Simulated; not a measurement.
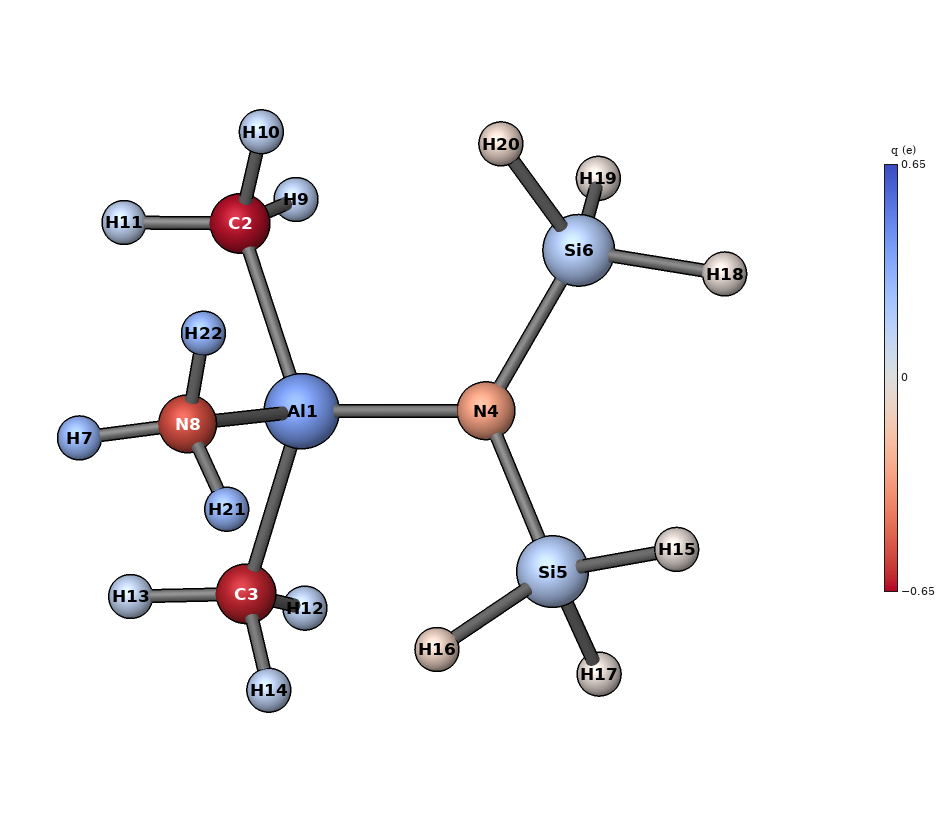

Atoms are coloured by their Mulliken charges. Computed geometry: PBE0-D4/def2-TZVP optimisation. Method: RKS PBE0-D4/def2-TZVP.

Give the Mulliken charges atom by atom.

```csv
atom,value (e)
Al1,0.38
C2,−0.63
C3,−0.61
N4,−0.30
Si5,0.17
Si6,0.17
H7,0.28
N8,−0.53
H9,0.14
H10,0.13
H11,0.13
H12,0.14
H13,0.12
H14,0.13
H15,−0.04
H16,−0.09
H17,−0.04
H18,−0.04
H19,−0.04
H20,−0.07
H21,0.28
H22,0.29
```

Mulliken values depend strongly on the basis set and can even reverse the polarity of a bond.

Cost: the PBE0-D4/def2-TZVP vibrational analysis behind this took 2.8 min (wall time) on one NVIDIA H100 GPU, with 4 threads of AMD EPYC 7R13. Shared host and GPU; development build.
